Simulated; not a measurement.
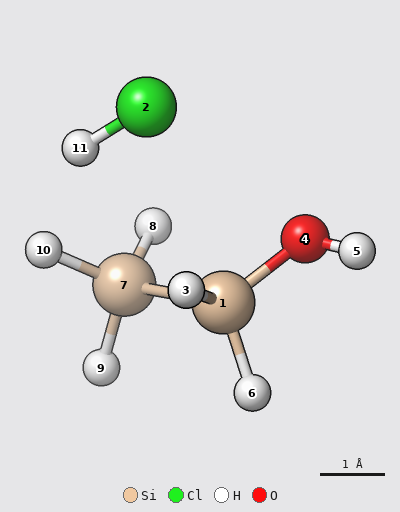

This is the input geometry for a relaxation of Si$_{2}$H$_{7}$OCl. A ball-and-stick model, seen at a tilt.

The run was meant to prepare an end point of a later path (reaction) calculation, from a guessed geometry; whether the relaxed structure still is that end point isn't judged here.

All numbers below come from RKS B3LYP-D4/def2-SVP.

The input:
```yaml
crystal:
  periodic: [false, false, false]
  atoms:
    - { symbol: Si, position_ang: [0.316622, -0.244052, -0.430388] }
    - { symbol: Cl, position_ang: [0.189479, 0.400556, 2.842578] }
    - { symbol: H, position_ang: [1.170309, 0.935921, -0.098418] }
    - { symbol: O, position_ang: [-1.309108, -0.020626, -0.097962] }
    - { symbol: H, position_ang: [-1.782019, 0.587514, -0.678795] }
    - { symbol: H, position_ang: [0.490792, -0.483231, -1.903052] }
    - { symbol: Si, position_ang: [1.028938, -2.092402, 0.660679] }
    - { symbol: H, position_ang: [-0.083845, -2.79559, 1.360936] }
    - { symbol: H, position_ang: [1.675739, -3.051313, -0.2869] }
    - { symbol: H, position_ang: [2.074505, -1.754746, 1.684923] }
    - { symbol: H, position_ang: [1.179689, -0.491831, 2.785798] }
basis:
  gaussian: { orbitals: def2-SVP }
hamiltonian:
  xc: b3lyp
  dispersion: d4
relax:
  f_tol: 0.03
  max_steps: 50
```

Command:
```bash
dft run input.yaml --threads 2 --pin off --max-ram 3072MiB --backend cpu --events-out ev --progress --plain --runs-dir out
```

What does the optimiser find from here?

Answer. H11 moves most after the best rigid fit: 1.72 Å. Largest moves by element: H 1.72 Å, O 0.82 Å, Cl 0.67 Å, Si 0.39 Å. Among the contacts that change: Si1–Si7 2.261 → 2.348 Å, Cl2–H11 1.334 → 1.292 Å, Si7–H10 1.502 → 1.490 Å, Si1–H3 1.494 → 1.500 Å. Bond angles that change, for instance: Si1–Si7–H9 110.8° → 106.2°, H3–Si1–O4 113.9° → 111.2°, H8–Si7–H10 107.8° → 110.0°. Among other motions, groups turn about Si1–Si7 by about 45°. After 38 accepted moves (44 points after the start) the energy has fallen by 17.2 kJ/mol. The largest force component goes from 1.1 to 0.022 eV/Å. The line search rejected the trial steps at points 5, 12, 17, 39, 41, 43 of the run, counted from 0. The forces were under the threshold at step 6 (counted from 0), but the run went on from there.

The structure at the end:

```xyz
11

Si    0.2693   -0.3881   -0.7894
Cl   -0.2772   -0.0319    3.0500
H     1.3178    0.4688   -1.4338
O    -0.7616    0.5305    0.1639
H    -1.2262    1.2544   -0.2731
H    -0.4814   -1.0558   -1.9024
Si    1.3043   -2.0329    0.5287
H     0.3085   -2.8783    1.2467
H     2.0641   -2.9097   -0.4179
H     2.2751   -1.4532    1.4994
H     0.1586   -0.5138    4.1672
```

The end point in the same view:

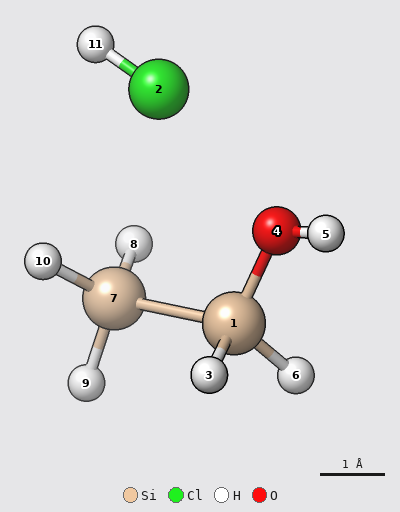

Cost: the B3LYP-D4/def2-SVP relaxation behind this (11 atoms in its input) took 5.2 min (wall time) on 2 threads of Intel Xeon at 2.5 GHz (Skylake/Cascade Lake), with a peak memory of 0.24 GiB. The host was shared with other jobs. The program was a development build.
